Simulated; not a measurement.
Single-point calculation, with input and output: CuPdS2 (part 1 of 2)

CuPdS2 (4 atoms in the cell), computed with DFT PBE+U, scalar-relativistic, plane waves, PAW, Ueff = 4 eV on Cu atom 1 d; Ueff = 4 eV on Pd atom 2 d, spin-polarised.

The structure was built on a prototype by a generator; it need not be a known phase. It belongs to a series of runs on one base structure; here: random orbitals: random, high filling. Figures and captions count atoms from 1; the log counts them from 0 in places.

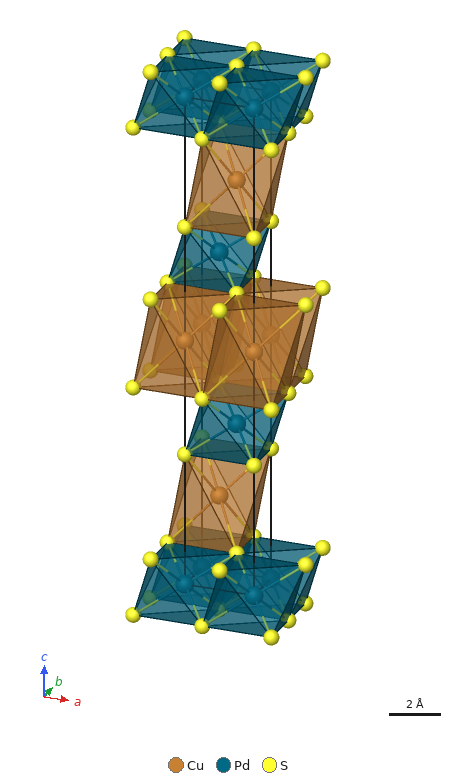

Figure 1. The structure as given in the input (polyhedral view of the cell 3 times as large as that of the calculation, set on its symmetry axes, seen slightly off an axis; polyhedra are completed across the faces of the cell). An atom can appear more than once, as a periodic image.

The input
```yaml
crystal:
  lattice:
    - [1.81807353, 1.04966524, 6.60030067]
    - [-1.81807353, 1.04966524, 6.60030067]
    - [0.0, -2.09933048, 6.60030067]
  atoms:
    - { symbol: Cu, position: [0.5, 0.5, 0.5], spin: 1.0 }
    - { symbol: Pd, position: [0.0, 0.0, 0.0], spin: 2.0 }
    - { symbol: S, position: [0.2667, 0.2667, 0.2667] }
    - { symbol: S, position: [0.7333, 0.7333, 0.7333] }
basis:
  ecutwfc: 420
  ecutrho_ratio: 4
kpoints:
  mp_grid: { grid: [6, 6, 6] }
hamiltonian:
  xc: pbe
  hubbard:
    sites:
      - { site: 0, l: d, u_eff: 4.0, starting_ns: [{ spin: up, occupation_matrix: s0up }, { spin: down, occupation_matrix: s0down }] }
      - { site: 1, l: d, u_eff: 4.0, starting_ns: [{ spin: up, occupation_matrix: s1up }, { spin: down, occupation_matrix: s1down }] }
    occupation_matrices:
      s0up:
        matrix:
          - [0.97, 0.0, 0.0, 0.0, 0.0]
          - [0.0, 0.97, 0.0, 0.0, 0.0]
          - [0.0, 0.0, 0.97, 0.0, 0.0]
          - [0.0, 0.0, 0.0, 0.97, 0.0]
          - [0.0, 0.0, 0.0, 0.0, 0.97]
      s0down:
        matrix:
          - [0.88513, 0.02263, -0.09336, 0.2433, 0.07073]
          - [0.02263, 0.96396, 0.0249, -0.06488, -0.01886]
          - [-0.09336, 0.0249, 0.8673, 0.26763, 0.0778]
          - [0.2433, -0.06488, 0.26763, 0.27254, -0.20275]
          - [0.07073, -0.01886, 0.0778, -0.20275, 0.91106]
      s1up:
        matrix:
          - [0.97, 0.0, 0.0, 0.0, 0.0]
          - [0.0, 0.97, 0.0, 0.0, 0.0]
          - [0.0, 0.0, 0.97, 0.0, 0.0]
          - [0.0, 0.0, 0.0, 0.97, 0.0]
          - [0.0, 0.0, 0.0, 0.0, 0.97]
      s1down:
        matrix:
          - [0.43939, 0.02564, 0.37622, 0.04195, -0.28031]
          - [0.02564, 0.847, 0.17331, -0.10832, 0.2435]
          - [0.37622, 0.17331, 0.4021, 0.13742, -0.1629]
          - [0.04195, -0.10832, 0.13742, 0.87389, 0.22291]
          - [-0.28031, 0.2435, -0.1629, 0.22291, 0.38761]
    ns_hold: { iters: 5 }
scf:
  occupations: { method: gaussian, width: 0.05 }
  lower_state_search: "off"
  max_iter: 150
output:
  forces: true
  stress: true
  eigenvalues: true
  populations: true
  hubbard: { sites: [{ site: 0, l: d }, { site: 1, l: d }] }
  write_density: true
  write_potential: true
  elf: true
  volumetric_format: npy
magnetization:
  spin_polarized: true
```

Hardware: 2 threads of Arm Neoverse N1, 16 GiB of memory available, shared host.

Command:
```bash
dft run input.yaml --threads 2 --pin off --max-ram 3072MiB --backend cpu --events-out ev --progress --plain --runs-dir out
```

What the program printed
```
Warning: crystal.symmetry: narrowed to the stabiliser of the occupation matrices — unitary ops 12 → 2; lowered by the specified shells (site 0, l: d), (site 1, l: d); largest admitted image defect 4.4e-16, smallest excluded 5.6e-1 — at a splitting's scale: the group the occupation matrices' own texture admits
basis.fft_grid_basis auto: the FFT boxes are laid along the combinations [[1, -1, 0], [0, 1, 0], [0, -1, 1]] of the cell's own vectors, 3.636, 6.926 and 3.636 Å long. The dense box has 25×48×25 points. Along the cell's own vectors, as sized, it would have 48×48×48, 3.69 times as many. Of the 12 symmetry operations that the crystal satisfies within crystal.symmetry.tolerance (time reversal apart; of a slab, those that keep its plane) the dense box along the cell's own vectors carries 12, and the one as laid loses 8 of those. basis.fft_grid_basis: typed keeps the cell's own vectors: state it where this run's energies or levels are differenced outside the engine with another run's, or held beside a run that keeps those vectors. Those combinations have planes normal to reciprocal vector 3, as the cell's own vectors have. Each planar average written beside output.write_density, output.write_potential has a row for each plane of the box: 25. The volumetric files lie along those combinations, not along the cell's own vectors: a cube or XSF file states them, and fields.json those of NumPy files.
Cu: projections on atomic orbitals take those of the free atom [Ne] 3s2 3p6 3d10 4s1, of charge +0.00 (hamiltonian.pseudopotentials.projection_atoms); the dataset's partial waves leave at most 2.0e-6 of an orbital's norm unspanned inside its sphere
Pd: projections on atomic orbitals take those of the free atom [Ar 3d10] 4s2 4p6 4d10, of charge +0.00 (hamiltonian.pseudopotentials.projection_atoms); the dataset's partial waves leave at most 1.0e-5 of an orbital's norm unspanned inside its sphere
S: projections on atomic orbitals take those of the free atom [Ne] 3s2 3p4, of charge +0.00 (hamiltonian.pseudopotentials.projection_atoms); the dataset's partial waves leave at most 1.6e-7 of an orbital's norm unspanned inside its sphere
Engine: dft, aarch64-unknown-linux-gnu
Pseudopotentials: kind: paw
Pseudopotential: Cu, paw, valence charge 19, recommended cutoff 420 eV (normal), Cu.paw
Pseudopotential: Pd, paw, valence charge 18, recommended cutoff 420 eV (normal), Pd.paw
Pseudopotential: S, paw, valence charge 6, recommended cutoff 420 eV (normal), S.paw
Functional definition: PBE
  parameter kappa = 0.804
  parameter beta = 0.06672455060314922
  exchange = pbe_x(kappa = kappa, mu = beta*pi^2/3)
  correlation = pbe_c(beta = beta)
Crystal: 4 atoms, lattice volume = 75.575 Å³
Basis set: ecut = 420 eV, 1457 PW (Γ), FFT grids on a1−a2, a2, −a2+a3, exchange–correlation on 50×96×50 points (8 copies of the dense FFT grid, shifted against one another)
Bands: 32, of which v1, the nominal top of the filled ones, is band 25 counted from 1 (24 counted from 0)
Symmetry: 2 space group operations
k-points: 112 of 216
Non-local potential: Cu, projectors of the file, l = 0: 3, l = 1: 2, l = 2: 3, l = 3: 1
Non-local potential: Pd, projectors of the file, l = 0: 2, l = 1: 2, l = 2: 2, l = 3: 1
Non-local potential: S, projectors of the file, l = 0: 2, l = 1: 2, l = 2: 2
PAW form: soft (Blöchl's): semilocal exchange-correlation on the pseudo side does not see the compensation charge
PAW one-centre angular grid: Cu, 590 points (default); XC on 64 Gauss nodes
PAW one-centre angular grid: Pd, 590 points (default); XC on 64 Gauss nodes
PAW one-centre angular grid: S, 110 points (default); XC on 64 Gauss nodes
Initial density: superposition of atomic densities (chi_scale 0.1, normalization cell, long waves kept (reshape's long-wave potential 0.27 eV rms))
Starting moments: Σ|m| = 3 μB on 2 of 4 sites
Initial wavefunctions: pseudopotential atomic-orbital guess
Functional: x = pbe(κ = 0.804, μ = 0.2195149727645171), c = pbe(β = 0.06672455060314922)
```

Cost: the run behind this (4 atoms in its input) took 91 s of wall time on 2 threads of Arm Neoverse N1. The machine was shared, so the time is rough. The program was a development build.
